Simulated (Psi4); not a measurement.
# SbClF (SMILES [F][Sb][Cl]): UM06-L/def2-SVP (core potential)

Aim: the vertical ionisation energy of SbClF at UM06-L/def2-SVP (core potential), from 2 runs. 

Program for the calculation: Psi4 1.11.

4 further runs of the same task are left out: 3 that didn't finish, 1 set aside as unsound or not needed.

**1. The molecule**

The species is SbClF (3 atoms), meant as a doublet with charge 0. SMILES: `[F][Sb][Cl]`. Geometry: relaxed at PBE0-D4/def2-TZVP.

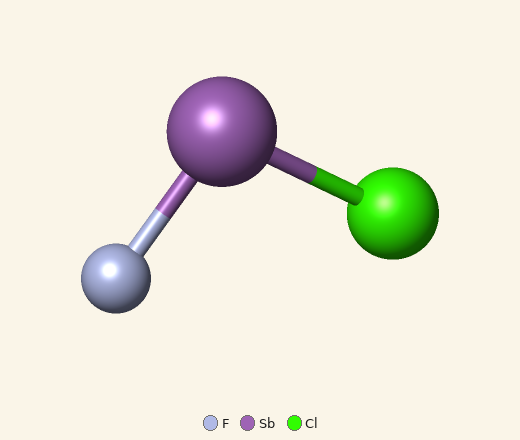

Viewed from a chosen angle; fluorine light blue, antimony purple, chlorine green.

**2. The energy at UM06-L/def2-SVP (core potential)**

Contents of clfsb.xyz:

```xyz
3
ClFSb
F     -0.878700     1.231800    -0.347600
Sb    -0.600900    -0.658300    -0.367200
Cl     1.468700    -0.638200     0.701500
```

Contents of job.py:

```python
import psi4

psi4.set_memory(1600000000)
psi4.set_num_threads(1)
psi4.core.set_output_file('output.dat', False)

with open('clfsb.xyz') as f:
    atoms = ''.join(f.readlines()[2:])
mol = psi4.geometry('0 2\n' + atoms + 'symmetry c1')

psi4.set_options({
    'basis': 'def2-SVP',
    'reference': 'uks',
    'puream': True,
    'e_convergence': 1e-09,
    'd_convergence': 1e-08,
    'scf_type': 'pk',
    'dft_radial_points': 99,
    'dft_spherical_points': 590,
    'maxiter': 200,
})

energy_value = psi4.energy('m06-l', molecule=mol)
print('E =', round(energy_value, 9))
for k, v in sorted(psi4.core.scalar_variables().items()):
    print(f'{k:45s} {v:18.10f}')
```

Command:

```sh
$ python job.py
```

output.dat:

```text
[...]
    !!!  WARNING: ECP capability is in beta. Please check occupations closely.  !!!
[...]
  Running in c1 symmetry.
[...]
  Nuclear repulsion =  171.629092797369196
[...]
  Multiplicity = 2
[...]
  Nalpha       = 25
  Nbeta        = 24
[...]
    Number of basis functions: 58
[...]
   @UKS iter   1:  -800.15403010305579   -1.67852e+00   9.25482e-03 ADIIS/DIIS
[...]
   @UKS iter  13:  -800.26767953817057   -7.95808e-13   4.66432e-09 DIIS
[...]
   @S^2 Observed:                7.521400138E-01
[...]
    Orbital Energies [Eh]
    ---------------------
    Alpha Occupied:
       1A   -101.132316     2A    -24.471070     3A     -9.402054
       4A     -7.112205     5A     -7.106194     6A     -7.105573
       7A     -5.688525     8A     -3.932732     9A     -3.929079
      10A     -3.923585    11A     -1.316687    12A     -1.310788
      13A     -1.307261    14A     -1.304697    15A     -1.304191
      16A     -1.097302    17A     -0.781359    18A     -0.531532
      19A     -0.391190    20A     -0.366561    21A     -0.366558
      22A     -0.314996    23A     -0.307484    24A     -0.296438
      25A     -0.182782
    Alpha Virtual:
[...]
  @UKS Final Energy:  -800.26767953817057
   => Energetics <=
    Nuclear Repulsion Energy =            171.6290927973691964
    One-Electron Energy =               -1536.9923668316064322
    Two-Electron Energy =                 623.4551348700692870
    DFT Exchange-Correlation Energy =     -58.3595403740025986
    Empirical Dispersion Energy =           0.0000000000000000
    VV10 Nonlocal Energy =                  0.0000000000000000
    Total Energy =                       -800.2676795381705688
[...]
 Multipole Moments:
 ------------------------------------------------------------------------------------
     Multipole            Electronic (a.u.)      Nuclear  (a.u.)        Total (a.u.)
 ------------------------------------------------------------------------------------
 L = 1.  Multiply by 2.5417464519 to convert [e a0] to [Debye]
 Dipole X            :        -30.8356798           30.0452313           -0.7904485
 Dipole Y            :        -14.3734727           13.4444809           -0.9289917
 Dipole Z            :          0.0000000           -0.0000000            0.0000000
 Magnitude           :                                                    1.2197682
[...]
```

On the terminal:

```text
E = -800.267679538
CURRENT ENERGY                                   -800.2676795382
CURRENT REFERENCE ENERGY                         -800.2676795382
DD SOLVATION ENERGY                                 0.0000000000
DFT FUNCTIONAL TOTAL ENERGY                      -800.2676795382
DFT TOTAL ENERGY                                 -800.2676795382
DFT VV10 ENERGY                                     0.0000000000
DFT XC ENERGY                                     -58.3595403740
GRID ELECTRONS ALPHA                               25.0000010919
GRID ELECTRONS BETA                                24.0000010377
GRID ELECTRONS TOTAL                               49.0000021297
NUCLEAR REPULSION ENERGY                          171.6290927974
ONE-ELECTRON ENERGY                             -1536.9923668316
PCM POLARIZATION ENERGY                             0.0000000000
PE ENERGY                                           0.0000000000
SCF ITERATION ENERGY                             -800.2676795382
SCF ITERATIONS                                     13.0000000000
SCF TOTAL ENERGY                                 -800.2676795382
TWO-ELECTRON ENERGY                               623.4551348701
XC GRID RADIAL POINTS                              99.0000000000
XC GRID SPHERICAL POINTS                          590.0000000000
XC GRID TOTAL POINTS                           162945.0000000000
```

Wall time 42 s (1 thread of Intel Xeon at 2.50GHz (Skylake/Cascade Lake), shared host); peak memory 0.78 GiB.

**3. The singlet cation**

Contents of input.inp:

```
memory 1600 MB

molecule {
  1 1
  F     -1.66050235     2.32776464    -0.65686880
  Sb    -1.13553643    -1.24400671    -0.69390743
  Cl     2.77544076    -1.20602321     1.32564288
  units bohr
  symmetry c1
}

set globals {
  puream true
  e_convergence 1e-09
  d_convergence 1e-08
  scf_type pk
  dft_radial_points 99
  dft_spherical_points 590
}

result, w = energy('m06-l/def2-SVP', return_wfn=True)
oeprop(w, 'DIPOLE', 'MULLIKEN_CHARGES', 'WIBERG_LOWDIN_INDICES', title='M06-L')
```

Command:

```sh
$ psi4 -i input.inp -o input.out -n 1
```

input.out:

```text
[...]
    !!!  WARNING: ECP capability is in beta. Please check occupations closely.  !!!
[...]
  Running in c1 symmetry.
[...]
  Nuclear repulsion =  171.629092775516796
[...]
  Multiplicity = 1
[...]
  Nalpha       = 24
  Nbeta        = 24
[...]
    Number of basis functions: 58
[...]
   @RKS iter   1:  -799.87691496057937   -1.44070e+00   8.28050e-03 ADIIS/DIIS
[...]
   @RKS iter  12:  -799.97027090547624   -1.13687e-12   3.40180e-09 DIIS
[...]
    Orbital Energies [Eh]
    ---------------------
    Doubly Occupied:
       1A   -101.385037     2A    -24.724608     3A     -9.652909
       4A     -7.363216     5A     -7.358080     6A     -7.355126
       7A     -5.982775     8A     -4.227711     9A     -4.221773
      10A     -4.218169    11A     -1.606015    12A     -1.602653
      13A     -1.600015    14A     -1.599971    15A     -1.595229
      16A     -1.342658    17A     -1.022481    18A     -0.784125
      19A     -0.632884    20A     -0.606132    21A     -0.604747
      22A     -0.554098    23A     -0.542142    24A     -0.524932
[...]
  @RKS Final Energy:  -799.97027090547624
   => Energetics <=
    Nuclear Repulsion Energy =            171.6290927755167957
    One-Electron Energy =               -1524.0862012532816152
    Two-Electron Energy =                 610.5113740025710740
    DFT Exchange-Correlation Energy =     -58.0245364302823603
    Empirical Dispersion Energy =           0.0000000000000000
    VV10 Nonlocal Energy =                  0.0000000000000000
    Total Energy =                       -799.9702709054762408
[...]
 Multipole Moments:
 ------------------------------------------------------------------------------------
     Multipole            Electronic (a.u.)      Nuclear  (a.u.)        Total (a.u.)
 ------------------------------------------------------------------------------------
 L = 1.  Multiply by 2.5417464519 to convert [e a0] to [Debye]
 Dipole X            :        -30.8326476           30.0452312           -0.7874163
 Dipole Y            :        -14.6004644           13.4444810           -1.1559834
 Dipole Z            :          0.0000002           -0.0000000            0.0000002
 Magnitude           :                                                    1.3986858
[...]
  Mulliken Charges: (a.u.)
   Center  Symbol    Alpha    Beta     Spin     Total
       1     F     4.66822  4.66822  0.00000 -0.33644
       2    SB    10.78003 10.78003  0.00000  1.43993
       3    CL     8.55175  8.55175  0.00000 -0.10349
   Total alpha = 24.00000, Total beta = 24.00000, Total charge =  1.00000
  Wiberg Bond Indices using Orthogonal Lowdin Orbitals:
[...]
```

Run time: 25 s. Hardware: 1 thread of Intel Xeon at 2.50GHz (Skylake/Cascade Lake), shared host; peak memory 0.77 GiB.

**4. Outcome**

Level: UM06-L/def2-SVP (core potential).

```
                                          quantity          value
                       doublet SbClF: total energy  -800.26768 Eh
                      doublet SbClF: dipole moment         3.10 D
 doublet SbClF: HOMO energy (highest over α and β)       -4.97 eV
  doublet SbClF: LUMO energy (lowest over α and β)       -3.83 eV
                               doublet SbClF: ⟨S²⟩          0.752
                      singlet cation: total energy  -799.97027 Eh
                       singlet cation: HOMO energy      -14.28 eV
                       singlet cation: LUMO energy      -11.29 eV
                     singlet cation: HOMO–LUMO gap        3.00 eV
vertical ionisation energy (to the singlet cation)       8.093 eV
```

What this shows: The vertical ionisation energy comes to 8.09 eV (187 kcal/mol). Only the singlet of the ionised species was computed; a triplet could lie lower.
